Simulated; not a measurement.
# NaAl2: structure types compared, part 4 of 4

2 trial structures of NaAl2 are relaxed, then compared.

DFT PBE, scalar-relativistic, plane waves, PAW.

## Step 10: Relaxing cell and atoms (candidate B)

Contents of input.yaml:

```yaml
crystal:
  lattice:
    - [4.6794387953, 0.0, 0.0]
    - [-2.3397193977, 4.0525128722, 0.0]
    - [0.0, 0.0, 3.3642828143]
  atoms:
    - { symbol: Na, position: [0.0, 0.0, 0.0] }
    - { symbol: Al, position: [0.3333333333, 0.6666666667, 0.5] }
    - { symbol: Al, position: [0.6666666667, 0.3333333333, 0.5] }
basis:
  ecutwfc: 420
kpoints:
  mp_grid: { grid: [12, 12, 14] }
hamiltonian:
  xc: pbe
scf:
  occupations: { method: gaussian, width: 0.1 }
output:
  forces: true
  stress: true
  eigenvalues: true
relax:
  adjacent_minimum: "off"
  f_tol: 0.01
  max_steps: 80
  cell: { stress_tol: 0.05 }
```

Launch:

```bash
$ dft run input.yaml --threads 1 --pin off --max-ram 2560MiB --backend cpu --events-out ev --progress --plain --runs-dir out
```

The log of the run, cut to the lines that bear on the results:

```text
Warning: RAYON_NUM_THREADS=1 ignored (pool sized by the plan → 1); use --threads N
[...]
Pseudopotentials: kind: paw
Pseudopotential: Na, paw, valence charge 9, recommended cutoff 420 eV (normal), Na.paw
Pseudopotential: Al, paw, valence charge 3, recommended cutoff 420 eV (normal), Al.paw
Functional definition: PBE
[...]
Crystal: 3 atoms, lattice volume = 63.799 Å³
[...]
  F+E_penalty+E_count = -2561.02599249 eV   max|allowed force component| = 1.079e-16 eV/Å   (the final SCF, on the basis selected at the relaxed cell)
  cell:  # Å, volume = 63.4915 Å³
    - [4.694903162618038, 2.8962804754001617e-11, 0.0]
    - [-2.3474515813341017, 4.065905407120641, 0.0]
    - [0.0, 0.0, 3.326070387177453]
  atoms:
    - { symbol: Na, position: [1.680194829882322e-36, 2.508228988444088e-35, 0.0] }
    - { symbol: Al, position: [0.33333333333333337, 0.6666666666666667, 0.5] }
    - { symbol: Al, position: [0.6666666666666667, 0.33333333333333337, 0.5] }
```

Run time: 34 s. Hardware: 1 thread of Arm Neoverse V1, shared host; peak memory 0.4 GiB.

Relaxation path:

| step | E - E(step 1) (eV/cell) | largest force component (eV/Å) | pressure (GPa) | volume (Å³) |
| --- | --- | --- | --- | --- |
| 1 | 0.0000 | 0.0000 | 0.07 | 63.80 |
| 2 | -0.0006 | 0.0000 | -0.02 | 63.78 |
| 3 | -0.0008 | 0.0000 | -0.03 | 63.48 |
| 4 | -0.0010 | 0.0000 | 0.03 | 63.49 |
| 5 | -0.0009 | 0.0000 | 0.03 | 63.49 |

Step 1 is the start. Step 5 repeats the geometry before it on a plane-wave basis chosen anew for that cell, so its energy need not be comparable with the rows above.

|  | before | after | change |
| --- | --- | --- | --- |
| a (Å) | 4.679 | 4.695 | +0.3 % |
| b (Å) | 4.679 | 4.695 | +0.3 % |
| c (Å) | 3.364 | 3.326 | -1.1 % |
| volume (Å³/atom) | 21.27 | 21.16 | -0.5 % |
| shortest distance (Å) | 2.702 | 2.711 | +0.3 % |
| space group (0.01 Å) | P6/mmm | P6/mmm | same |

Forces and stress were held to the start's 24 operations: a distortion of lower symmetry was not tested.

## Step 11: Results

What follows sums up all 4 parts. Changes of volume or cell count from the first structure of part 1.

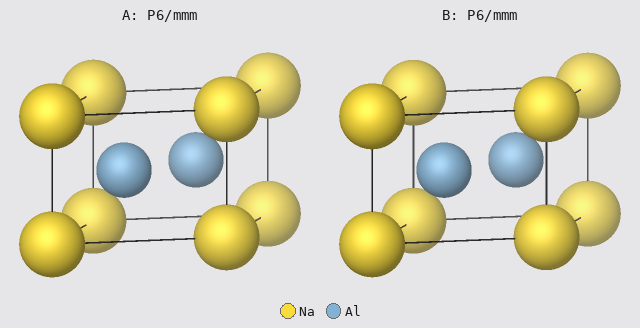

The relaxed structures, one cell each, at one scale.

Formation energies count from the elements, computed with the same settings in runs not shown here.

```
candidate                         start  space group at the end  atoms  volume (Å³/atom)  energy above the lowest (meV/atom)  gap on the mesh (eV)  formation energy (eV/atom)
        B  Li2Pt type (P6/mmm, No. 191)                  P6/mmm      3             21.16                                 0.0                  0.00                      +0.133
        A    YCd2 type (P-3m1, No. 164)                  P6/mmm      3             21.19                                 0.0                  0.00                      +0.133
```

**Reading.** B and A end within 0.1 meV/atom of each other in the same space group, most likely the same structure. Other structures, not tried here, may lie lower. Candidate A ended in another space group than at the start: P-3m1 to P6/mmm. The lowest formation energy here, +0.13 eV/atom, is positive, so the elements lie lower than the structures tried; another structure of the compound can lie lower.
